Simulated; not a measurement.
# Where P sits on Pt(111)

P atoms on one face of a Pt(111) slab of four planes, one for every nine atoms of the outermost plane. The atoms were relaxed with PBE. Deeper planes are drawn paler.

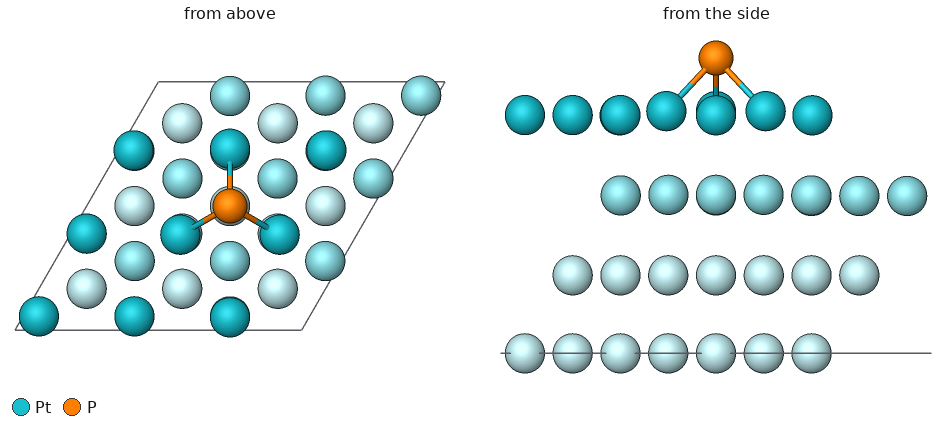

Each P sits in a hollow between three atoms, 1.62 Å above the outermost plane of Pt, with P–Pt distances of 2.27 Å. No atom of the second plane lies below it, which makes it the fcc hollow. Whether another site would be lower in energy isn't told by this run.

Measured cost: 13 min on 4 threads of Arm Neoverse V1, shared host (relaxation of atoms, PBE, PPt36, 37 atoms, k-mesh 4×4×1, cutoff 420 eV).
